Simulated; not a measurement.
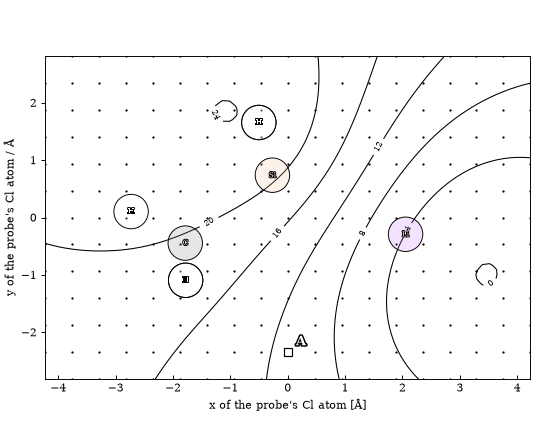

CH₅LiSi (SMILES [Li][SiH2]C) with the probe Cl-. The probe is moved over a plane parallel to the molecule's main plane, 3.87 Å above it. The first coordinate is: x of the probe's Cl atom; the second: y of the probe's Cl atom. Nothing is relaxed (molecule and probe rigid). The grid has 19 × 13 points. Points are written as (first, second). Energies are in kcal/mol, from the lowest grid point. The calculation used RHF/def2-SVPD.

Drawn: contour lines labelled in kcal/mol, dots at the grid points, labelled circles for the molecule's atoms, projected on the plane, the point A. Between grid points the surface is interpolated.

> Is A at rest? If not, where is it pushed?

A, at (0.00 Å, −2.35 Å), is not a stationary point. The computed force is 0.15 eV/Å in the plane, pointing right in the picture (components 0.15 and −0.02 eV/Å).

Cost: the run behind this (9 atoms in its input) took 10 min of wall time on one thread of Arm Neoverse V2. The host was shared, and the program was a development build.
